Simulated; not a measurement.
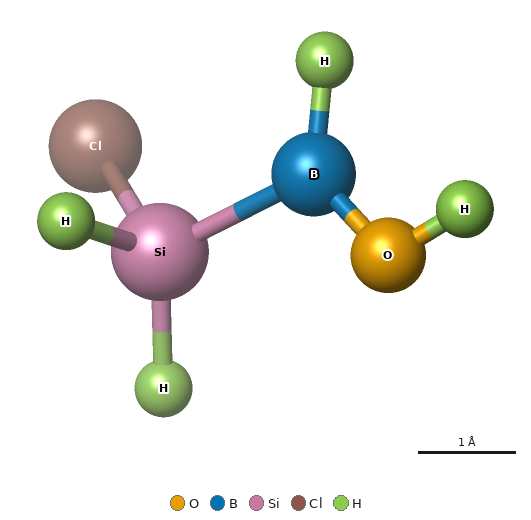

*The starting structure (ball-and-stick view, seen at a tilt).*

Bond lengths as drawn: B–H 1.18 Å, B–O 1.33 Å, B–Si 2.02 Å, Cl–Si 2.16 Å, H–O 0.97 Å and H–Si 1.49 to 1.54 Å.

## Molecular dynamics, with input and output: BSiH4ClO (part 1 of 4)

BSiH4ClO, computed with RKS LDA/def2-SVP.

It belongs to a series of runs on one base structure; here: dynamics from the last frame of an earlier run.

**The input**
```yaml
crystal:
  periodic: [false, false, false]
  atoms:
    - { symbol: O, position_ang: [-1.82893, 0.975915, 0.005985] }
    - { symbol: B, position_ang: [-0.912789, 0.348175, 0.730808] }
    - { symbol: Si, position_ang: [0.761638, -0.218277, -0.242778] }
    - { symbol: Cl, position_ang: [1.753442, -1.931742, 0.611618] }
    - { symbol: H, position_ang: [-2.629854, 1.073629, 0.54584] }
    - { symbol: H, position_ang: [-0.959128, 0.197342, 1.903871] }
    - { symbol: H, position_ang: [1.556826, 1.033301, 0.177051] }
    - { symbol: H, position_ang: [0.716551, -0.519732, -1.701046] }
basis:
  gaussian: { orbitals: def2-SVP }
hamiltonian:
  xc: lda
md:
  timestep: 0.5
  n_steps: 150
  ensemble: nvt_langevin
  temperature: 1000.0
  initial_velocities: maxwell_boltzmann
  seed: 699916
  friction: 0.01
scf:
  lower_state_search: "off"
```

Launched with:
```bash
dft run input.yaml --threads 1 --pin off --max-ram 2048MiB --backend cpu --events-out ev --progress --plain --runs-dir out
```

**Log**
```
Engine: dft, aarch64-unknown-linux-gnu
Functional definition: SPW92
  exchange = slater_x
  correlation = pw_c
these checks for a lower state are left out or cut short: stability, starts, cluster_reference, orbital_swaps, neighbouring_geometries, increment
920 factors; their error is unknown
mean field evaluation 1: about -23082.1122 eV, gradient 4.7e1 eV
mean field evaluation 2: about -23067.5064 eV, gradient 9.9e1 eV
mean field evaluation 4: about -23086.5736 eV, gradient 4.2e0 eV
mean field evaluation 8: about -23086.6307 eV, gradient 1.0e-1 eV
mean field evaluation 16: about -23086.5758 eV, gradient 2.8e-4 eV
mean field -23086.57578767 eV, -848.4160115539 hartree, gradient 2.4e-6 eV, S^2 0.000000; 0 other end points of the search recorded, 0 dependent functions left out
the calculation of the forces begins
reference -23086.57581916 eV, -848.4160127109 hartree; 24, 24 occupied and 60, 60 virtual orbitals, 920 factors
md step     0: t =     0.00 fs  T =   875.0 K  F+E_penalty+E_count = -23086.57578767 eV  E_kin = 0.904820 eV  (17 SCF iters)
these checks for a lower state are left out or cut short: stability, starts, cluster_reference, orbital_swaps, neighbouring_geometries, increment
920 factors; their error is unknown
mean field -23086.55842725 eV, -848.4153735703 hartree, gradient 2.1e-6 eV, S^2 0.000000; 0 other end points of the search recorded, 0 dependent functions left out
the calculation of the forces begins
reference -23086.55845888 eV, -848.4153747326 hartree; 24, 24 occupied and 60, 60 virtual orbitals, 920 factors
md step     1: t =     0.50 fs  T =   810.5 K  F+E_penalty+E_count = -23086.55842725 eV  E_kin = 0.838145 eV  (19 SCF iters)
[... from here on the SCF iterations and repeated set-up lines of each step are left out, up to the last step ...]
md step     2: t =     1.00 fs  T =   724.8 K  F+E_penalty+E_count = -23086.52004537 eV  E_kin = 0.749489 eV  (19 SCF iters)
md step     3: t =     1.50 fs  T =   682.2 K  F+E_penalty+E_count = -23086.46989255 eV  E_kin = 0.705441 eV  (20 SCF iters)
md step     4: t =     2.00 fs  T =   634.6 K  F+E_penalty+E_count = -23086.41484365 eV  E_kin = 0.656276 eV  (20 SCF iters)
md step     5: t =     2.50 fs  T =   594.7 K  F+E_penalty+E_count = -23086.36204964 eV  E_kin = 0.614943 eV  (21 SCF iters)
md step     6: t =     3.00 fs  T =   577.7 K  F+E_penalty+E_count = -23086.31498469 eV  E_kin = 0.597413 eV  (21 SCF iters)
md step     7: t =     3.50 fs  T =   521.0 K  F+E_penalty+E_count = -23086.27906397 eV  E_kin = 0.538711 eV  (19 SCF iters)
md step     8: t =     4.00 fs  T =   510.2 K  F+E_penalty+E_count = -23086.25364415 eV  E_kin = 0.527631 eV  (20 SCF iters)
md step     9: t =     4.50 fs  T =   531.5 K  F+E_penalty+E_count = -23086.23363431 eV  E_kin = 0.549588 eV  (19 SCF iters)
md step    10: t =     5.00 fs  T =   509.1 K  F+E_penalty+E_count = -23086.21737937 eV  E_kin = 0.526490 eV  (19 SCF iters)
md step    11: t =     5.50 fs  T =   482.3 K  F+E_penalty+E_count = -23086.20310558 eV  E_kin = 0.498724 eV  (19 SCF iters)
md step    12: t =     6.00 fs  T =   488.6 K  F+E_penalty+E_count = -23086.19409237 eV  E_kin = 0.505260 eV  (19 SCF iters)
md step    13: t =     6.50 fs  T =   485.9 K  F+E_penalty+E_count = -23086.20430542 eV  E_kin = 0.502504 eV  (19 SCF iters)
md step    14: t =     7.00 fs  T =   514.0 K  F+E_penalty+E_count = -23086.23439993 eV  E_kin = 0.531557 eV  (20 SCF iters)
md step    15: t =     7.50 fs  T =   511.1 K  F+E_penalty+E_count = -23086.27363342 eV  E_kin = 0.528554 eV  (20 SCF iters)
md step    16: t =     8.00 fs  T =   516.7 K  F+E_penalty+E_count = -23086.31526301 eV  E_kin = 0.534294 eV  (19 SCF iters)
md step    17: t =     8.50 fs  T =   515.3 K  F+E_penalty+E_count = -23086.35505055 eV  E_kin = 0.532810 eV  (19 SCF iters)
md step    18: t =     9.00 fs  T =   564.7 K  F+E_penalty+E_count = -23086.39047185 eV  E_kin = 0.583991 eV  (19 SCF iters)
md step    19: t =     9.50 fs  T =   568.3 K  F+E_penalty+E_count = -23086.41461913 eV  E_kin = 0.587629 eV  (19 SCF iters)
md step    20: t =    10.00 fs  T =   533.8 K  F+E_penalty+E_count = -23086.42268424 eV  E_kin = 0.551996 eV  (19 SCF iters)
md step    21: t =    10.50 fs  T =   516.1 K  F+E_penalty+E_count = -23086.41363168 eV  E_kin = 0.533689 eV  (19 SCF iters)
md step    22: t =    11.00 fs  T =   525.9 K  F+E_penalty+E_count = -23086.38777538 eV  E_kin = 0.543828 eV  (20 SCF iters)
md step    23: t =    11.50 fs  T =   458.9 K  F+E_penalty+E_count = -23086.34797584 eV  E_kin = 0.474581 eV  (19 SCF iters)
md step    24: t =    12.00 fs  T =   390.7 K  F+E_penalty+E_count = -23086.30426502 eV  E_kin = 0.403978 eV  (19 SCF iters)
md step    25: t =    12.50 fs  T =   374.8 K  F+E_penalty+E_count = -23086.27142603 eV  E_kin = 0.387614 eV  (19 SCF iters)
md step    26: t =    13.00 fs  T =   367.7 K  F+E_penalty+E_count = -23086.24960923 eV  E_kin = 0.380220 eV  (20 SCF iters)
md step    27: t =    13.50 fs  T =   397.3 K  F+E_penalty+E_count = -23086.23766989 eV  E_kin = 0.410829 eV  (20 SCF iters)
md step    28: t =    14.00 fs  T =   425.1 K  F+E_penalty+E_count = -23086.25082135 eV  E_kin = 0.439583 eV  (20 SCF iters)
md step    29: t =    14.50 fs  T =   496.6 K  F+E_penalty+E_count = -23086.28669886 eV  E_kin = 0.513562 eV  (20 SCF iters)
md step    30: t =    15.00 fs  T =   532.7 K  F+E_penalty+E_count = -23086.33415580 eV  E_kin = 0.550854 eV  (20 SCF iters)
md step    31: t =    15.50 fs  T =   551.1 K  F+E_penalty+E_count = -23086.38526281 eV  E_kin = 0.569837 eV  (20 SCF iters)
md step    32: t =    16.00 fs  T =   624.1 K  F+E_penalty+E_count = -23086.42922864 eV  E_kin = 0.645324 eV  (21 SCF iters)
md step    33: t =    16.50 fs  T =   682.5 K  F+E_penalty+E_count = -23086.46445851 eV  E_kin = 0.705782 eV  (21 SCF iters)
md step    34: t =    17.00 fs  T =   681.1 K  F+E_penalty+E_count = -23086.48853562 eV  E_kin = 0.704307 eV  (20 SCF iters)
md step    35: t =    17.50 fs  T =   762.5 K  F+E_penalty+E_count = -23086.49762018 eV  E_kin = 0.788525 eV  (20 SCF iters)
md step    36: t =    18.00 fs  T =   757.7 K  F+E_penalty+E_count = -23086.49096057 eV  E_kin = 0.783520 eV  (20 SCF iters)
md step    37: t =    18.50 fs  T =   721.7 K  F+E_penalty+E_count = -23086.47019460 eV  E_kin = 0.746324 eV  (20 SCF iters)
md step    38: t =    19.00 fs  T =   721.4 K  F+E_penalty+E_count = -23086.44042177 eV  E_kin = 0.746011 eV  (20 SCF iters)
md step    39: t =    19.50 fs  T =   681.6 K  F+E_penalty+E_count = -23086.40494838 eV  E_kin = 0.704826 eV  (20 SCF iters)
md step    40: t =    20.00 fs  T =   667.3 K  F+E_penalty+E_count = -23086.36791567 eV  E_kin = 0.690081 eV  (20 SCF iters)
md step    41: t =    20.50 fs  T =   692.0 K  F+E_penalty+E_count = -23086.33354871 eV  E_kin = 0.715626 eV  (20 SCF iters)
md step    42: t =    21.00 fs  T =   650.6 K  F+E_penalty+E_count = -23086.30042453 eV  E_kin = 0.672814 eV  (20 SCF iters)
md step    43: t =    21.50 fs  T =   679.4 K  F+E_penalty+E_count = -23086.26970218 eV  E_kin = 0.702549 eV  (20 SCF iters)
md step    44: t =    22.00 fs  T =   580.0 K  F+E_penalty+E_count = -23086.24323314 eV  E_kin = 0.599727 eV  (20 SCF iters)
md step    45: t =    22.50 fs  T =   562.9 K  F+E_penalty+E_count = -23086.22502714 eV  E_kin = 0.582135 eV  (21 SCF iters)
md step    46: t =    23.00 fs  T =   554.0 K  F+E_penalty+E_count = -23086.21557833 eV  E_kin = 0.572882 eV  (21 SCF iters)
md step    47: t =    23.50 fs  T =   610.9 K  F+E_penalty+E_count = -23086.21350069 eV  E_kin = 0.631725 eV  (21 SCF iters)
md step    48: t =    24.00 fs  T =   605.7 K  F+E_penalty+E_count = -23086.22148147 eV  E_kin = 0.626294 eV  (20 SCF iters)
md step    49: t =    24.50 fs  T =   626.0 K  F+E_penalty+E_count = -23086.23909757 eV  E_kin = 0.647370 eV  (20 SCF iters)
md step    50: t =    25.00 fs  T =   618.6 K  F+E_penalty+E_count = -23086.26403024 eV  E_kin = 0.639647 eV  (20 SCF iters)
md step    51: t =    25.50 fs  T =   638.0 K  F+E_penalty+E_count = -23086.29582603 eV  E_kin = 0.659761 eV  (21 SCF iters)
md step    52: t =    26.00 fs  T =   632.1 K  F+E_penalty+E_count = -23086.32512393 eV  E_kin = 0.653593 eV  (21 SCF iters)
md step    53: t =    26.50 fs  T =   676.0 K  F+E_penalty+E_count = -23086.34198313 eV  E_kin = 0.699037 eV  (20 SCF iters)
md step    54: t =    27.00 fs  T =   756.5 K  F+E_penalty+E_count = -23086.34295679 eV  E_kin = 0.782238 eV  (21 SCF iters)
md step    55: t =    27.50 fs  T =   723.8 K  F+E_penalty+E_count = -23086.32307428 eV  E_kin = 0.748419 eV  (20 SCF iters)
md step    56: t =    28.00 fs  T =   676.9 K  F+E_penalty+E_count = -23086.28032295 eV  E_kin = 0.699943 eV  (20 SCF iters)
md step    57: t =    28.50 fs  T =   626.8 K  F+E_penalty+E_count = -23086.21629651 eV  E_kin = 0.648172 eV  (20 SCF iters)
md step    58: t =    29.00 fs  T =   497.6 K  F+E_penalty+E_count = -23086.13639869 eV  E_kin = 0.514535 eV  (20 SCF iters)
md step    59: t =    29.50 fs  T =   420.8 K  F+E_penalty+E_count = -23086.05759967 eV  E_kin = 0.435134 eV  (20 SCF iters)
md step    60: t =    30.00 fs  T =   347.5 K  F+E_penalty+E_count = -23086.00137042 eV  E_kin = 0.359336 eV  (20 SCF iters)
md step    61: t =    30.50 fs  T =   313.7 K  F+E_penalty+E_count = -23085.97766299 eV  E_kin = 0.324394 eV  (19 SCF iters)
md step    62: t =    31.00 fs  T =   354.1 K  F+E_penalty+E_count = -23085.99050517 eV  E_kin = 0.366190 eV  (19 SCF iters)
md step    63: t =    31.50 fs  T =   400.7 K  F+E_penalty+E_count = -23086.02968606 eV  E_kin = 0.414305 eV  (19 SCF iters)
md step    64: t =    32.00 fs  T =   469.8 K  F+E_penalty+E_count = -23086.08295012 eV  E_kin = 0.485793 eV  (19 SCF iters)
md step    65: t =    32.50 fs  T =   516.9 K  F+E_penalty+E_count = -23086.14036587 eV  E_kin = 0.534504 eV  (19 SCF iters)
md step    66: t =    33.00 fs  T =   517.2 K  F+E_penalty+E_count = -23086.18395800 eV  E_kin = 0.534853 eV  (19 SCF iters)
md step    67: t =    33.50 fs  T =   540.0 K  F+E_penalty+E_count = -23086.21497581 eV  E_kin = 0.558417 eV  (20 SCF iters)
md step    68: t =    34.00 fs  T =   573.2 K  F+E_penalty+E_count = -23086.23717131 eV  E_kin = 0.592752 eV  (20 SCF iters)
md step    69: t =    34.50 fs  T =   602.2 K  F+E_penalty+E_count = -23086.25149811 eV  E_kin = 0.622724 eV  (20 SCF iters)
md step    70: t =    35.00 fs  T =   633.8 K  F+E_penalty+E_count = -23086.26290613 eV  E_kin = 0.655396 eV  (20 SCF iters)
md step    71: t =    35.50 fs  T =   605.4 K  F+E_penalty+E_count = -23086.27483169 eV  E_kin = 0.626007 eV  (20 SCF iters)
md step    72: t =    36.00 fs  T =   578.8 K  F+E_penalty+E_count = -23086.28758823 eV  E_kin = 0.598535 eV  (20 SCF iters)
md step    73: t =    36.50 fs  T =   617.1 K  F+E_penalty+E_count = -23086.30350030 eV  E_kin = 0.638081 eV  (20 SCF iters)
md step    74: t =    37.00 fs  T =   642.5 K  F+E_penalty+E_count = -23086.32064791 eV  E_kin = 0.664410 eV  (20 SCF iters)
md step    75: t =    37.50 fs  T =   719.6 K  F+E_penalty+E_count = -23086.33695499 eV  E_kin = 0.744174 eV  (20 SCF iters)
md step    76: t =    38.00 fs  T =   757.0 K  F+E_penalty+E_count = -23086.35530829 eV  E_kin = 0.782785 eV  (20 SCF iters)
md step    77: t =    38.50 fs  T =   763.0 K  F+E_penalty+E_count = -23086.37505021 eV  E_kin = 0.788954 eV  (20 SCF iters)
md step    78: t =    39.00 fs  T =   817.3 K  F+E_penalty+E_count = -23086.39747472 eV  E_kin = 0.845120 eV  (20 SCF iters)
md step    79: t =    39.50 fs  T =   859.3 K  F+E_penalty+E_count = -23086.42557977 eV  E_kin = 0.888626 eV  (20 SCF iters)
md step    80: t =    40.00 fs  T =   874.9 K  F+E_penalty+E_count = -23086.45817153 eV  E_kin = 0.904704 eV  (20 SCF iters)
md step    81: t =    40.50 fs  T =   886.6 K  F+E_penalty+E_count = -23086.49245197 eV  E_kin = 0.916833 eV  (20 SCF iters)
md step    82: t =    41.00 fs  T =   965.2 K  F+E_penalty+E_count = -23086.52537820 eV  E_kin = 0.998057 eV  (20 SCF iters)
md step    83: t =    41.50 fs  T =   972.5 K  F+E_penalty+E_count = -23086.55360077 eV  E_kin = 1.005678 eV  (20 SCF iters)
md step    84: t =    42.00 fs  T =  1004.6 K  F+E_penalty+E_count = -23086.57174276 eV  E_kin = 1.038827 eV  (20 SCF iters)
md step    85: t =    42.50 fs  T =  1117.4 K  F+E_penalty+E_count = -23086.57466924 eV  E_kin = 1.155472 eV  (20 SCF iters)
md step    86: t =    43.00 fs  T =  1077.7 K  F+E_penalty+E_count = -23086.56025023 eV  E_kin = 1.114466 eV  (20 SCF iters)
md step    87: t =    43.50 fs  T =  1059.8 K  F+E_penalty+E_count = -23086.52632298 eV  E_kin = 1.095945 eV  (20 SCF iters)
md step    88: t =    44.00 fs  T =   946.6 K  F+E_penalty+E_count = -23086.47296576 eV  E_kin = 0.978822 eV  (20 SCF iters)
md step    89: t =    44.50 fs  T =   920.0 K  F+E_penalty+E_count = -23086.41190886 eV  E_kin = 0.951401 eV  (20 SCF iters)
md step    90: t =    45.00 fs  T =   917.1 K  F+E_penalty+E_count = -23086.35235407 eV  E_kin = 0.948323 eV  (20 SCF iters)
md step    91: t =    45.50 fs  T =   841.7 K  F+E_penalty+E_count = -23086.30502379 eV  E_kin = 0.870399 eV  (20 SCF iters)
md step    92: t =    46.00 fs  T =   860.5 K  F+E_penalty+E_count = -23086.27773567 eV  E_kin = 0.889856 eV  (20 SCF iters)
md step    93: t =    46.50 fs  T =   792.8 K  F+E_penalty+E_count = -23086.26971647 eV  E_kin = 0.819837 eV  (20 SCF iters)
md step    94: t =    47.00 fs  T =   822.5 K  F+E_penalty+E_count = -23086.28250602 eV  E_kin = 0.850579 eV  (20 SCF iters)
md step    95: t =    47.50 fs  T =   864.2 K  F+E_penalty+E_count = -23086.30700124 eV  E_kin = 0.893701 eV  (20 SCF iters)
md step    96: t =    48.00 fs  T =   908.0 K  F+E_penalty+E_count = -23086.33271322 eV  E_kin = 0.938949 eV  (20 SCF iters)
md step    97: t =    48.50 fs  T =   912.2 K  F+E_penalty+E_count = -23086.35267361 eV  E_kin = 0.943335 eV  (20 SCF iters)
md step    98: t =    49.00 fs  T =   869.9 K  F+E_penalty+E_count = -23086.36052675 eV  E_kin = 0.899505 eV  (20 SCF iters)
md step    99: t =    49.50 fs  T =   869.8 K  F+E_penalty+E_count = -23086.35531130 eV  E_kin = 0.899437 eV  (20 SCF iters)
md step   100: t =    50.00 fs  T =   926.4 K  F+E_penalty+E_count = -23086.34035578 eV  E_kin = 0.957996 eV  (20 SCF iters)
md step   101: t =    50.50 fs  T =   937.5 K  F+E_penalty+E_count = -23086.31817510 eV  E_kin = 0.969498 eV  (20 SCF iters)
md step   102: t =    51.00 fs  T =   888.9 K  F+E_penalty+E_count = -23086.28737695 eV  E_kin = 0.919238 eV  (20 SCF iters)
md step   103: t =    51.50 fs  T =   903.2 K  F+E_penalty+E_count = -23086.24622697 eV  E_kin = 0.934011 eV  (20 SCF iters)
md step   104: t =    52.00 fs  T =   881.2 K  F+E_penalty+E_count = -23086.19852421 eV  E_kin = 0.911273 eV  (20 SCF iters)
md step   105: t =    52.50 fs  T =   847.2 K  F+E_penalty+E_count = -23086.15188425 eV  E_kin = 0.876021 eV  (21 SCF iters)
md step   106: t =    53.00 fs  T =   849.6 K  F+E_penalty+E_count = -23086.10621152 eV  E_kin = 0.878563 eV  (21 SCF iters)
md step   107: t =    53.50 fs  T =   827.0 K  F+E_penalty+E_count = -23086.06042066 eV  E_kin = 0.855141 eV  (21 SCF iters)
md step   108: t =    54.00 fs  T =   776.3 K  F+E_penalty+E_count = -23086.02142990 eV  E_kin = 0.802771 eV  (21 SCF iters)
md step   109: t =    54.50 fs  T =   761.3 K  F+E_penalty+E_count = -23085.99301667 eV  E_kin = 0.787260 eV  (21 SCF iters)
md step   110: t =    55.00 fs  T =   689.2 K  F+E_penalty+E_count = -23085.98879622 eV  E_kin = 0.712691 eV  (21 SCF iters)
md step   111: t =    55.50 fs  T =   693.9 K  F+E_penalty+E_count = -23086.01885517 eV  E_kin = 0.717542 eV  (21 SCF iters)
md step   112: t =    56.00 fs  T =   814.8 K  F+E_penalty+E_count = -23086.07765450 eV  E_kin = 0.842592 eV  (21 SCF iters)
md step   113: t =    56.50 fs  T =   872.4 K  F+E_penalty+E_count = -23086.15767466 eV  E_kin = 0.902137 eV  (20 SCF iters)
md step   114: t =    57.00 fs  T =  1003.7 K  F+E_penalty+E_count = -23086.25169377 eV  E_kin = 1.037886 eV  (20 SCF iters)
md step   115: t =    57.50 fs  T =  1217.0 K  F+E_penalty+E_count = -23086.34988979 eV  E_kin = 1.258483 eV  (20 SCF iters)
md step   116: t =    58.00 fs  T =  1367.9 K  F+E_penalty+E_count = -23086.43438555 eV  E_kin = 1.414553 eV  (19 SCF iters)
md step   117: t =    58.50 fs  T =  1314.5 K  F+E_penalty+E_count = -23086.48968525 eV  E_kin = 1.359350 eV  (19 SCF iters)
md step   118: t =    59.00 fs  T =  1274.7 K  F+E_penalty+E_count = -23086.50961456 eV  E_kin = 1.318111 eV  (20 SCF iters)
md step   119: t =    59.50 fs  T =  1329.0 K  F+E_penalty+E_count = -23086.49008933 eV  E_kin = 1.374271 eV  (20 SCF iters)
md step   120: t =    60.00 fs  T =  1306.7 K  F+E_penalty+E_count = -23086.42888690 eV  E_kin = 1.351253 eV  (20 SCF iters)
md step   121: t =    60.50 fs  T =  1200.8 K  F+E_penalty+E_count = -23086.33324053 eV  E_kin = 1.241752 eV  (20 SCF iters)
md step   122: t =    61.00 fs  T =  1089.6 K  F+E_penalty+E_count = -23086.22072435 eV  E_kin = 1.126775 eV  (20 SCF iters)
md step   123: t =    61.50 fs  T =  1000.4 K  F+E_penalty+E_count = -23086.12023988 eV  E_kin = 1.034499 eV  (20 SCF iters)
md step   124: t =    62.00 fs  T =   936.7 K  F+E_penalty+E_count = -23086.05840472 eV  E_kin = 0.968591 eV  (20 SCF iters)
md step   125: t =    62.50 fs  T =   954.9 K  F+E_penalty+E_count = -23086.04412708 eV  E_kin = 0.987427 eV  (20 SCF iters)
md step   126: t =    63.00 fs  T =   982.1 K  F+E_penalty+E_count = -23086.07101692 eV  E_kin = 1.015541 eV  (21 SCF iters)
md step   127: t =    63.50 fs  T =  1005.1 K  F+E_penalty+E_count = -23086.11682184 eV  E_kin = 1.039343 eV  (20 SCF iters)
md step   128: t =    64.00 fs  T =  1044.3 K  F+E_penalty+E_count = -23086.15927342 eV  E_kin = 1.079891 eV  (20 SCF iters)
md step   129: t =    64.50 fs  T =  1124.6 K  F+E_penalty+E_count = -23086.17962187 eV  E_kin = 1.162945 eV  (20 SCF iters)
md step   130: t =    65.00 fs  T =  1105.1 K  F+E_penalty+E_count = -23086.17215913 eV  E_kin = 1.142746 eV  (20 SCF iters)
md step   131: t =    65.50 fs  T =  1054.6 K  F+E_penalty+E_count = -23086.14060699 eV  E_kin = 1.090536 eV  (20 SCF iters)
md step   132: t =    66.00 fs  T =  1086.7 K  F+E_penalty+E_count = -23086.09134125 eV  E_kin = 1.123754 eV  (20 SCF iters)
md step   133: t =    66.50 fs  T =  1004.2 K  F+E_penalty+E_count = -23086.03264647 eV  E_kin = 1.038377 eV  (20 SCF iters)
md step   134: t =    67.00 fs  T =   918.4 K  F+E_penalty+E_count = -23085.97883922 eV  E_kin = 0.949688 eV  (20 SCF iters)
md step   135: t =    67.50 fs  T =   900.0 K  F+E_penalty+E_count = -23085.93810842 eV  E_kin = 0.930709 eV  (21 SCF iters)
md step   136: t =    68.00 fs  T =   916.7 K  F+E_penalty+E_count = -23085.91581660 eV  E_kin = 0.947974 eV  (22 SCF iters)
md step   137: t =    68.50 fs  T =   871.2 K  F+E_penalty+E_count = -23085.90599993 eV  E_kin = 0.900854 eV  (21 SCF iters)
md step   138: t =    69.00 fs  T =   871.4 K  F+E_penalty+E_count = -23085.89956852 eV  E_kin = 0.901106 eV  (21 SCF iters)
md step   139: t =    69.50 fs  T =   857.4 K  F+E_penalty+E_count = -23085.88931300 eV  E_kin = 0.886657 eV  (21 SCF iters)
md step   140: t =    70.00 fs  T =   878.1 K  F+E_penalty+E_count = -23085.87107145 eV  E_kin = 0.908009 eV  (21 SCF iters)
md step   141: t =    70.50 fs  T =   878.3 K  F+E_penalty+E_count = -23085.85259708 eV  E_kin = 0.908281 eV  (21 SCF iters)
md step   142: t =    71.00 fs  T =   813.2 K  F+E_penalty+E_count = -23085.84858335 eV  E_kin = 0.840923 eV  (20 SCF iters)
md step   143: t =    71.50 fs  T =   880.0 K  F+E_penalty+E_count = -23085.87243563 eV  E_kin = 0.909956 eV  (20 SCF iters)
md step   144: t =    72.00 fs  T =   966.7 K  F+E_penalty+E_count = -23085.92364341 eV  E_kin = 0.999659 eV  (20 SCF iters)
md step   145: t =    72.50 fs  T =  1023.8 K  F+E_penalty+E_count = -23085.99614810 eV  E_kin = 1.058660 eV  (20 SCF iters)
md step   146: t =    73.00 fs  T =  1102.9 K  F+E_penalty+E_count = -23086.07154798 eV  E_kin = 1.140494 eV  (20 SCF iters)
md step   147: t =    73.50 fs  T =  1178.4 K  F+E_penalty+E_count = -23086.13219378 eV  E_kin = 1.218566 eV  (20 SCF iters)
md step   148: t =    74.00 fs  T =  1157.2 K  F+E_penalty+E_count = -23086.16957292 eV  E_kin = 1.196624 eV  (20 SCF iters)
md step   149: t =    74.50 fs  T =  1151.8 K  F+E_penalty+E_count = -23086.17358131 eV  E_kin = 1.191039 eV  (20 SCF iters)
these checks for a lower state are left out or cut short: stability, starts, cluster_reference, orbital_swaps, neighbouring_geometries, increment
920 factors; their error is unknown
mean field -23086.14164324 eV, -848.4000570403 hartree, gradient 2.3e-6 eV, S^2 0.000000; 0 other end points of the search recorded, 0 dependent functions left out
the calculation of the forces begins
reference -23086.14167428 eV, -848.4000581810 hartree; 24, 24 occupied and 60, 60 virtual orbitals, 920 factors
md step   150: t =    75.00 fs  T =  1109.9 K  F+E_penalty+E_count = -23086.14164324 eV  E_kin = 1.147764 eV  (20 SCF iters)
```

The LDA/def2-SVP dynamics run behind this (8 atoms in its input) took 2.8 min (wall time) on one thread of Arm Neoverse V1, with a peak memory of 0.1 GiB. The host was shared with other jobs. The program was a development build.
